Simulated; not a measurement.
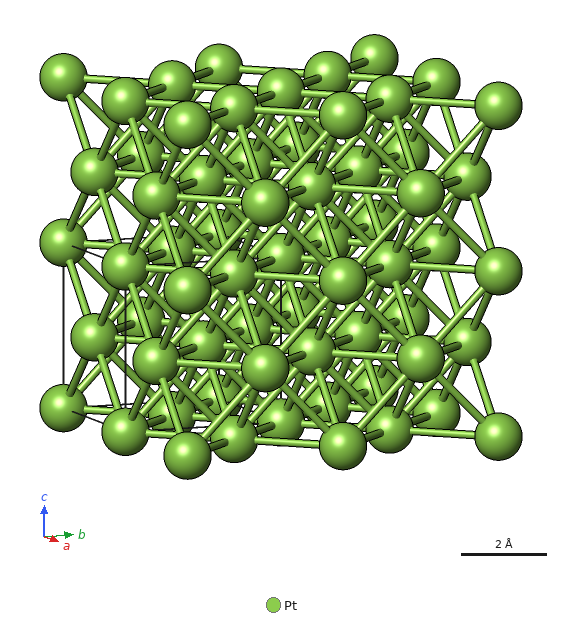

The starting structure (ball-and-stick view of the cell 4 times as large as that of the calculation, set on its symmetry axes, repeated 2 × 2 × 2, seen slightly off an axis). An atom can appear more than once, as a periodic image.

**Geometry relaxation of Pt**

- system: Pt (1 atom in the cell)
- method: DFT, PBE, PAW with the program's default frozen-core files, scalar-relativistic, no spin polarisation

The structure was built on a prototype by a generator; it need not be a known phase. It belongs to a series of runs on one base structure; here: bulk cell relaxed.

The program's output
```
Engine: dft, x86_64-unknown-linux-gnu
Pseudopotentials: kind: paw
Pseudopotential: Pt, paw, valence charge 18, recommended cutoff 420 eV (normal), Pt.paw
Functional definition: PBE
  parameter kappa = 0.804
  parameter beta = 0.06672455060314922
  exchange = pbe_x(kappa = kappa, mu = beta*pi^2/3)
  correlation = pbe_c(beta = beta)
Crystal: 1 atoms, lattice volume = 15.661 Å³
Basis set: ecut = 420 eV, 331 PW (Γ), exchange–correlation on 40×40×40 points (8 copies of the dense FFT grid, shifted against one another)
Bands: 13, of which v1, the nominal top of the filled ones, is band 9 counted from 1 (8 counted from 0)
Symmetry: 48 space group operations
Space group: Fm-3m (ITA 225), of the structure as read, at distance tolerance 2.5e-5 Å
k-points: 220 of 6859
Non-local potential: Pt, projectors of the file, l = 0: 3, l = 1: 2, l = 2: 2, l = 3: 1
PAW form: soft (Blöchl's): semilocal exchange-correlation on the pseudo side does not see the compensation charge
PAW one-centre angular grid: Pt, 590 points (default); XC on 64 Gauss nodes
Initial density: superposition of atomic densities (neutral atoms: chi_scale 0, normalization atom), corrected by the library's trained network
Initial wavefunctions: pseudopotential atomic-orbital guess
Functional: x = pbe(κ = 0.804, μ = 0.2195149727645171), c = pbe(β = 0.06672455060314922)
SCF iter   1: F=—  HF=-12523.045815 eV  |F-HF|=—  |Δ(HF+E_count)|=         —  Δρ=3.09e-3  dr2=2.33e-4  ethr=1.77e-3  ⟨swp⟩=5.0  Hψ=15600  notcnv=0
preconditioner: auto → none  [metal: Δε(μ)=0.003 eV  Ē_g=13.846 eV  σ=0.100 eV  W_gap=0.01  n_scr=8 (ndim 8)  ℏωp=29.7 eV  f_vac=0.000  D(μ)=1.80/eV (n_scr^D=26)  sad-step TF]
SCF iter   2: F=—  HF=-12523.046280 eV  |F-HF|=—  |Δ(HF+E_count)|=   4.64e-4  Δρ=1.72e-3  dr2=7.79e-5  ethr=1.29e-6  ⟨swp⟩=2.4  Hψ=6374  notcnv=0
SCF iter   3: F=—  HF=-12523.046451 eV  |F-HF|=—  |Δ(HF+E_count)|=   1.72e-4  Δρ=1.64e-4  dr2=3.15e-6  ethr=4.33e-7  ⟨swp⟩=2.0  Hψ=3993  notcnv=0
SCF iter   4: F=—  HF=-12523.046451 eV  |F-HF|=—  |Δ(HF+E_count)|=   6.48e-7  Δρ=5.87e-5  dr2=1.23e-7  ethr=1.75e-8  ⟨swp⟩=2.1  Hψ=3875  notcnv=0
iter 5 did not close the SCF: its close was put off for the readings that it lacked (scf_convergence_deferred on its scf_iter line)
SCF iter   5: F=-12523.046451 eV  HF=-12523.046451 eV  |F-HF|=1.79e-8  |Δ(HF+E_count)|=   1.16e-7  Δρ=2.51e-5  dr2=5.64e-8  ethr=6.81e-10  ⟨swp⟩=2.0  Hψ=4895  notcnv=0
SCF iter   6: F=-12523.046451 eV  HF=-12523.046451 eV  |F-HF|=2.96e-10  |Δ(HF+E_count)|=   1.30e-9  Δρ=2.62e-6  dr2=6.22e-10  ethr=3.13e-10  ⟨swp⟩=2.2  Hψ=9391  notcnv=0
SCF 1 converged in 6 iterations: F = -12523.046451 eV  dr2 = 6.22e-10
  greatest PAW one-centre occupation: 1.000 electrons in one spin orbital (limit 2), on the Pt atom at site 0 (counted from 0), in its partial waves of l = 0
relax step   1: F+E_penalty+E_count = -12523.04645086 eV  Δ(F+E_penalty+E_count) = +0.000e0 eV  max|allowed force component| = 0.000e0 eV/Å  Δτ_max = 0.0000 Å  P = +0.063 GPa  Ω = 15.661 Å³  (6 SCF iters, dr2 threshold 1.00e-7 eV, accepted)
Crystal: 1 atoms, lattice volume = 15.672 Å³
Initial density: handed on by an earlier stage of this run
Initial wavefunctions: those handed on with the density
iter 1 solved again at ethr=1.22e-9 eV; its pass at ethr=3.10e-3 eV (dr2=2.20e-7 eV) is discarded
SCF iter   1: F=—  HF=-12523.046444 eV  |F-HF|=—  |Δ(HF+E_count)|=         —  Δρ=5.00e-5  dr2=2.80e-7  ethr=1.22e-9  ⟨swp⟩=2.0  Hψ=18218  notcnv=0
preconditioner: auto → none  [metal: Δε(μ)=0.003 eV  Ē_g=13.840 eV  σ=0.100 eV  W_gap=0.01  n_scr=8 (ndim 8)  ℏωp=29.7 eV  f_vac=0.000  D(μ)=1.81/eV (n_scr^D=26)]
SCF iter   2: F=—  HF=-12523.046444 eV  |F-HF|=—  |Δ(HF+E_count)|=   3.33e-7  Δρ=2.38e-5  dr2=3.02e-8  ethr=1.22e-9  ⟨swp⟩=2.0  Hψ=3955  notcnv=0
SCF iter   3: F=-12523.046444 eV  HF=-12523.046444 eV  |F-HF|=7.13e-10  |Δ(HF+E_count)|=  4.51e-10  Δρ=9.76e-6  dr2=5.44e-9  ethr=5.46e-11  ⟨swp⟩=4.0  Hψ=8755  notcnv=0
SCF 2 converged in 3 iterations: F = -12523.046444 eV  dr2 = 5.44e-9
relax step   2: F+E_penalty+E_count = -12523.04644393 eV  Δ(F+E_penalty+E_count) = +6.928e-6 eV  max|allowed force component| = 0.000e0 eV/Å  Δτ_max = 0.0000 Å  P = -0.116 GPa  Ω = 15.672 Å³  energy of the carried Pulay correction = -5.041e-6 eV  (3 SCF iters, dr2 threshold 9.83e-9 eV, rejected (line search))
Crystal: 1 atoms, lattice volume = 15.665 Å³
iter 1 solved again at ethr=3.69e-10 eV; its pass at ethr=3.10e-3 eV (dr2=6.64e-8 eV) is discarded
SCF iter   1: F=—  HF=-12523.046450 eV  |F-HF|=—  |Δ(HF+E_count)|=         —  Δρ=2.62e-5  dr2=9.09e-8  ethr=3.69e-10  ⟨swp⟩=2.0  Hψ=18219  notcnv=0
preconditioner: auto → none  [metal: Δε(μ)=0.003 eV  Ē_g=13.845 eV  σ=0.100 eV  W_gap=0.01  n_scr=8 (ndim 8)  ℏωp=29.7 eV  f_vac=0.000  D(μ)=1.81/eV (n_scr^D=26)]
SCF iter   2: F=—  HF=-12523.046450 eV  |F-HF|=—  |Δ(HF+E_count)|=   3.04e-7  Δρ=1.14e-5  dr2=7.59e-9  ethr=3.69e-10  ⟨swp⟩=2.0  Hψ=4034  notcnv=0
SCF iter   3: F=—  HF=-12523.046450 eV  |F-HF|=—  |Δ(HF+E_count)|=   1.12e-9  Δρ=4.87e-6  dr2=1.34e-9  ethr=4.22e-11  ⟨swp⟩=2.6  Hψ=5083  notcnv=0
SCF iter   4: F=—  HF=-12523.046450 eV  |F-HF|=—  |Δ(HF+E_count)|=  5.46e-11  Δρ=1.60e-6  dr2=1.41e-10  ethr=7.45e-12  ⟨swp⟩=1.0  Hψ=2860  notcnv=0
SCF iter   5: F=-12523.046450 eV  HF=-12523.046450 eV  |F-HF|=7.28e-12  |Δ(HF+E_count)|=  1.46e-11  Δρ=2.41e-7  dr2=3.25e-12  ethr=1.00e-12  ⟨swp⟩=4.0  Hψ=11714  notcnv=0
SCF 3 converged in 5 iterations: F = -12523.046450 eV  dr2 = 3.25e-12
relax step   3: F+E_penalty+E_count = -12523.04644987 eV  Δ(F+E_penalty+E_count) = +9.907e-7 eV  max|allowed force component| = 0.000e0 eV/Å  Δτ_max = 0.0000 Å  P = -0.000 GPa  Ω = 15.665 Å³  energy of the carried Pulay correction = -1.770e-6 eV  (5 SCF iters, accepted)
Initial wavefunctions: pseudopotential atomic-orbital guess (no wavefunctions were taken with the density)
iter 1 solved again at ethr=8.60e-9 eV; its pass at ethr=3.10e-3 eV (dr2=1.55e-6 eV) is discarded
SCF iter   1: F=—  HF=-12523.046450 eV  |F-HF|=—  |Δ(HF+E_count)|=         —  Δρ=2.58e-7  dr2=4.33e-12  ethr=8.60e-9  ⟨swp⟩=3.0  Hψ=23174  notcnv=0
eigensolver tolerance schedule: the retry pair's looser diagonalisation over-reported the residual by 357814.14 of it (diagonalisation noise at 130.03 of the residual, at the tolerance the schedule requests for it); recorded, not acted on — ethr = c·dr2/N_el stays at c = 1.0e-1
SCF iter   2: F=-12523.046450 eV  HF=-12523.046450 eV  |F-HF|=3.64e-12  |Δ(HF+E_count)|=   2.81e-7  Δρ=2.09e-7  dr2=6.50e-12  ethr=1.00e-12  ⟨swp⟩=6.0  Hψ=12868  notcnv=0
SCF 4 converged in 2 iterations: F = -12523.046450 eV  dr2 = 6.50e-12
relax step   4: F+E_penalty+E_count = -12523.04644987 eV  Δ(F+E_penalty+E_count) = +9.095e-12 eV  max|allowed force component| = 0.000e0 eV/Å  Δτ_max = 0.0000 Å  P = +0.000 GPa  Ω = 15.665 Å³  stress off target by 7.72e-5 GPa  SCF on the basis re-selected at this cell (its energy is not comparable with the rows above)  (2 SCF iters)
```

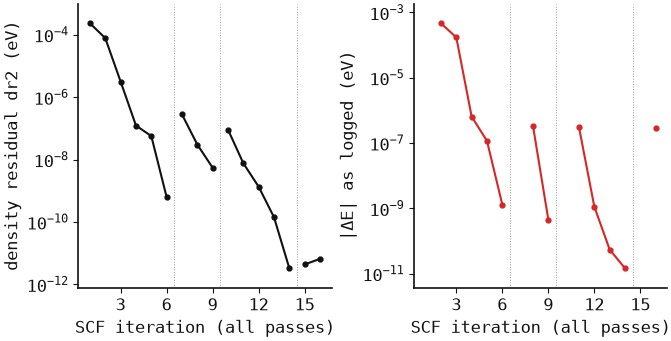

Convergence of the self-consistent field: density residual dr2 and size of the energy change against the SCF iteration. The dotted lines part the SCF passes of the relaxation: geometry steps, rejected trials and re-solves on a re-selected basis. The passes take 6, 3, 5 and 2 iterations.

```
basis re-selected at this cell: Δ(F+E_penalty+E_count) = +9.095e-12 eV, ΔP = +0.000 GPa vs the last step (what re-selecting the basis moved, of the pressure what is left beyond the Pulay correction that the steps carried, after the strain that the cell walked since its last selection, with what the two solves' SCF thresholds leave and, on support functions, any second-order correction that the steps lacked; it is no measure of the basis error at this ecutwfc). This SCF's stress stands 7.72e-5 GPa from its target on what of the cell is left free (relax.cell.stress_tol is 5.00e-2 GPa) and its largest allowed force component is 0.00e0 eV/Å (relax.f_tol is 5.00e-3 eV/Å): within both
SCF converged after 2 iterations
Free energy (F): -12523.046450 eV
Harris-Foulkes:  -12523.046450 eV  (|F-HF|=3.64e-12)
Internal energy: -12522.989589 eV  (E = F + TS)
E sigma→0 (E₀):  -12523.018019 eV
Entropy (-TS):   -0.056861 eV (-56.861 meV/atom)
Fermi energy:    22.248596 eV
--- Per-component energies (eV) ---
  E_band       = -145.919074
  E_kinetic    = 636.978913
  E_local      = -1511.263511  (includes V_loc(G=0)·N_el)
  E_nonlocal   = 199.823256
  E_hartree    = 559.702419
  E_xc         = -261.580531
  E_vxc        = -302.573624  (∫ρ·V_xc dr)
  E_paw        = -9453.898118  (= ΣΔE_a)
  E_vpaw       = -288.289256  (= ΣTr[D̂ρ^β])
  E_aug_tail   = 0.000203  (compensation charges beyond the density's cutoff)
  E_ewald      = -2692.752219
  E_smearing   = -0.056861  (= −TS)
  E_closure    = 0.000000  (closes the sum)
  Σ components = -12523.046450   (vs F -12523.046450, Δ=0.00e0)
--- Forces (eV/Å), atoms counted from 1 ---
  atom   1  Pt     0.00000000    -0.00000000    -0.00000000
  max |Σ_I F_I| component: 2.37e-30 eV/Å
--- Stress (GPa, compression-positive) ---
        0.000077      -0.000000      -0.000000
       -0.000000       0.000077      -0.000000
       -0.000000      -0.000000       0.000077
  P = ⅓ Tr σ = 0.0001 GPa (0.001 kbar)
--- Relaxed structure (3 steps of the walk, 2 accepted, 1 SCFs on fresh bases) ---
  F+E_penalty+E_count = -12523.04644987 eV   max|allowed force component| = 0.000e0 eV/Å   (the final SCF, on the basis selected at the relaxed cell)
  cell:  # Å, volume = 15.6650 Å³
    - [5.732293537007537e-35, 1.985942644412539, 1.985942644412539]
    - [1.985942644412539, 2.2929174148030154e-34, 1.985942644412539]
    - [1.985942644412539, 1.985942644412539, 2.35660956521421e-34]
  atoms:
    - { symbol: Pt, position: [0.0, 0.0, 0.0] }
```

Trajectory as extended XYZ (Å, eV, eV/Å), 4 frames, from step=1 to step=4
```
1
Lattice="0.0000 1.9858 1.9858 1.9858 0.0000 1.9858 1.9858 1.9858 0.0000" Properties=species:S:1:pos:R:3:forces:R:3 step=1 energy=-12523.04645 pressure_GPa=0.06
Pt    0.0000    0.0000    0.0000    0.0000   0.0000   0.0000
1
Lattice="0.0000 1.9863 1.9863 1.9863 0.0000 1.9863 1.9863 1.9863 0.0000" Properties=species:S:1:pos:R:3:forces:R:3 step=2 energy=-12523.04644 pressure_GPa=-0.12 accepted=F
Pt    0.0000    0.0000    0.0000    0.0000   0.0000   0.0000
1
Lattice="0.0000 1.9859 1.9859 1.9859 0.0000 1.9859 1.9859 1.9859 0.0000" Properties=species:S:1:pos:R:3:forces:R:3 step=3 energy=-12523.04645 pressure_GPa=-0.00
Pt    0.0000    0.0000    0.0000    0.0000   0.0000   0.0000
1
Lattice="0.0000 1.9859 1.9859 1.9859 0.0000 1.9859 1.9859 1.9859 0.0000" Properties=species:S:1:pos:R:3:forces:R:3 step=4 energy=-12523.04645 pressure_GPa=0.00
Pt    0.0000    0.0000    0.0000    0.0000   0.0000   0.0000
```

This output came from the following input.

Input
```yaml
crystal:
  lattice:
    - [0.0, 1.9857740511, 1.9857740511]
    - [1.9857740511, 0.0, 1.9857740511]
    - [1.9857740511, 1.9857740511, 0.0]
  atoms:
    - { symbol: Pt, position: [0.0, 0.0, 0.0] }
kpoints:
  mp_grid: { grid: [19, 19, 19] }
scf:
  occupations: { method: fermi_dirac, width: 0.1 }
hamiltonian:
  xc: pbe
  pseudopotentials: { kind: paw }
output:
  forces: true
  stress: true
relax:
  f_tol: 0.005
  max_steps: 40
  cell: {}
```

Launched with:
```bash
dft run input.yaml --threads 1 --pin off --max-ram 3584MiB --backend cpu --events-out ev --progress --plain --runs-dir out
```

Summary

| quantity | value |
| --- | --- |
| outcome | converged |
| space group (tolerance 0.01 Å) | Fm-3m (225) |
| electrons treated | 18 |
| free energy | −12523.0464 eV |
| Fermi energy | 22.249 eV |
| pressure | 0.00 GPa |
| final volume | 15.66 Å³ |
| largest force (length of the vector) at the end | under 0.001 eV/Å |
| final cell | a = 2.809 Å, b = 2.809 Å, c = 2.809 Å, α = 60.00°, β = 60.00°, γ = 60.00° |
| hardware | 1 thread of Intel Xeon @ 2.90GHz (Ice Lake), 64 GiB of memory available, shared host |
| wall time | 5.8 s |
| peak memory | 0.37 GiB |

Remarks

Spin–orbit coupling is left out, which matters for Pt.
